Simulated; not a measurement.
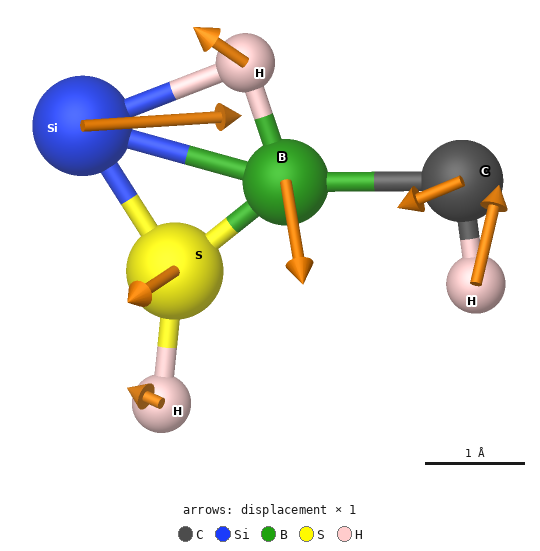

This is a relaxation of CH3BSSi. The starting structure is drawn; orange arrows show the displacements, at their true length. The two geometries are superimposed by the best rigid fit.

Style: ball-and-stick. Shown face on.

It is one of the separated reactants of a reaction.

The calculation used RKS PBE-D4/def2-SVP.

Input
```yaml
crystal:
  periodic: [false, false, false]
  atoms:
    - {symbol: C, position_ang: [1.787219, -0.693874, 0.527371]}
    - {symbol: Si, position_ang: [-1.155354, 1.757127, -0.220011]}
    - {symbol: B, position_ang: [0.291008, 0.211407, 0.115827]}
    - {symbol: S, position_ang: [-1.077925, 0.018960, -0.354996]}
    - {symbol: H, position_ang: [-1.830735, -1.058687, -0.703640]}
    - {symbol: H, position_ang: [0.526270, 1.457447, 0.309029]}
    - {symbol: H, position_ang: [1.404998, -1.658721, 0.311552]}
basis:
  gaussian: {orbitals: def2-SVP}
hamiltonian: {xc: pbe, dispersion: d4}
relax: {f_tol: 0.03, max_steps: 250}
```

Command:
```bash
dft run in.yaml --threads 2 --pin off --events-out ev --progress --plain --max-ram 4352MiB
```

Question: Atoms of which element are displaced furthest, and by how much?

Answer: Silicon: up to 1.77 Å, against 1.21 Å for boron.

Question: What did the optimiser do to the structure, and how much energy did it gain?

Answer: The largest move after the best rigid fit is that of Si2, 1.77 Å. Largest moves by element: Si 1.77 Å, B 1.21 Å, H 1.09 Å, S 0.89 Å, C 0.74 Å. Among the contacts that change: C1–Si2 3.902 → 2.013 Å, B3–H6 1.283 → 2.857 Å, Si2–S4 1.745 → 2.571 Å, C1–B3 1.797 → 1.372 Å. Bond angles that change, for instance: C1–B3–Si2 164.0° → 59.3°, B3–Si2–H6 36.7° → 92.6°, B3–C1–H7 96.4° → 152.1°. Over 24 geometry steps the energy falls by 252.4 kcal/mol. The largest force component goes from 18 to 0.02 eV/Å.

Time and hardware: the run behind this (7 atoms in its input) took 26 s of wall time on 2 threads of Intel Xeon Platinum 8488C. The host was shared, and the program was a development build.
